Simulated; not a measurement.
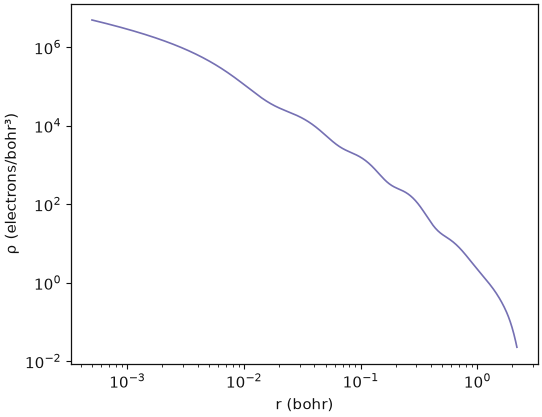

Md²⁺ (Z = 101, 99 electrons); electrons: [Rn] 5f13 (high spin). It sits in a hard spherical wall of radius 2.5 bohr. Computed with the in-house radial solver: scalar-relativistic Kohn-Sham, PBE, spin-polarised, spherical densities, finite nucleus.

The plot shows the electron density ρ(r) on a logarithmic scale.

Question: Describe it and give its main numbers.

Answer: The density falls from 5.0×10⁶ electrons/bohr³ at the inner end (r = 0.00050 bohr). The steps in the slope mark the shells; the radial density has its minima at 0.015, 0.065, 0.18 and 0.51 bohr. The wall forces the density to zero at its radius.

Time and hardware: the run behind this took 0.41 s (wall time) on one thread (processor not recorded).
